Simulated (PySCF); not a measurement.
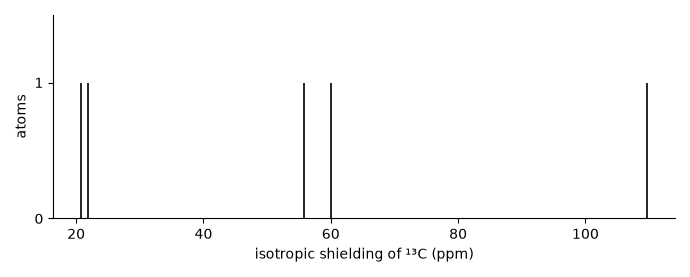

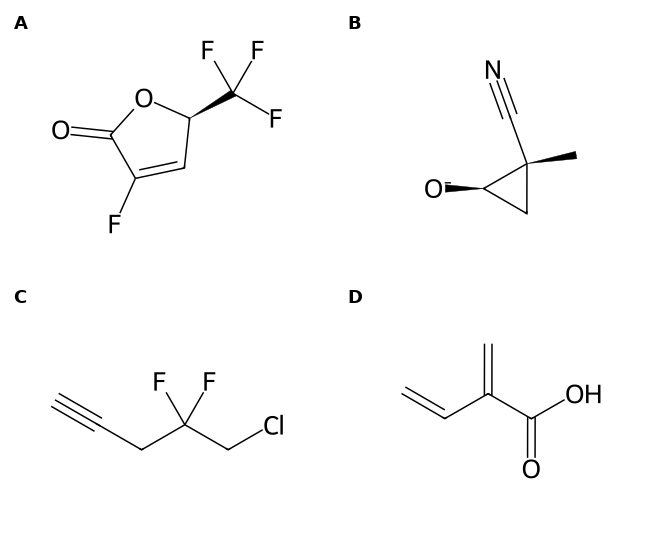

The sticks are computed shieldings of one of the molecules, for one fixed geometry (GFN2-xTB) with near-equal lines merged to their mean. Low shielding means a high chemical shift. Method: GIAO PBE0/pcSseg-1 NMR shielding, non-relativistic, gas phase (PySCF 2.14.0).

Question: Which molecule gives this pattern?

Answer: A, `O=C1O[C@@H](C(F)(F)F)C=C1F`. Its 5 C atoms give lines at 20.8, 21.8, 55.9, 60.0, 109.6 ppm.

Cost: 4 timed runs behind this (PBE0/pcSseg-1 NMR shielding; inputs of 13 atoms) took 13 to 37 s of wall time each, on one thread of Arm Neoverse V1. The hosts were shared with other jobs, which can slow a run.
